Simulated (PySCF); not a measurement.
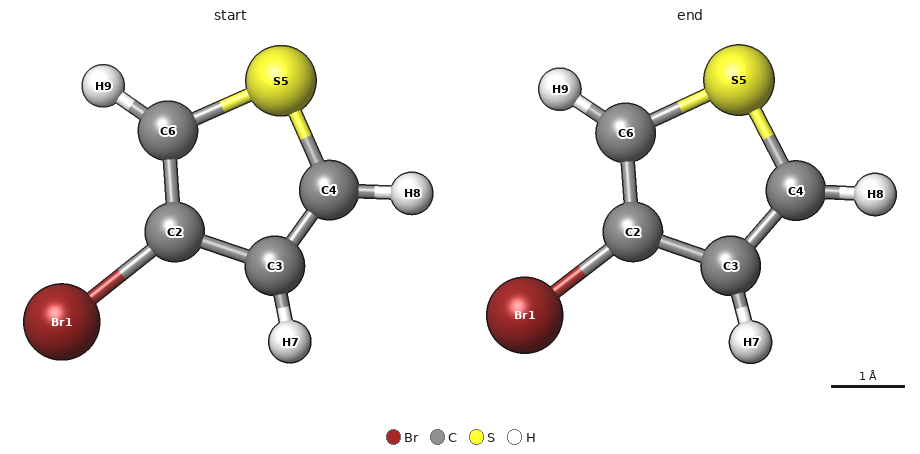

The structure of C4H3BrS before (left) and after (right) a relaxation, at one scale.

Style: ball-and-stick. Shown face on.

The start comes from MMFF94s. Its atoms were then displaced at random by about 0.03 Å.

Level of theory: PBE0-D3(BJ)/def2-SVP geometry optimisation, gas phase (PySCF 2.14.0, density-fitted response routines). 

Summarise the run.

The energy falls by 0.637 eV in 6 geometry steps. Br1 moves most after the best rigid fit: 0.10 Å. Largest moves by element: Br 0.10 Å, C 0.09 Å, H 0.08 Å, S 0.04 Å. Near-neighbour distances that change, for instance: Br1–C2 1.982 → 1.875 Å, C3–C4 1.285 → 1.368 Å, C4–S5 1.648 → 1.717 Å, C4–H8 1.133 → 1.089 Å. Bond angles that change, for instance: C4–C3–H7 133.3° → 124.6°, C3–C4–S5 120.7° → 112.0°, C2–C3–C4 106.5° → 111.5°.

The PBE0-D3(BJ)/def2-SVP geometry optimisation behind this (9 atoms in its input) took 72 s of wall time on one thread of Intel Xeon Platinum 8259CL, with a peak memory of 0.51 GiB. The host was shared with other jobs.
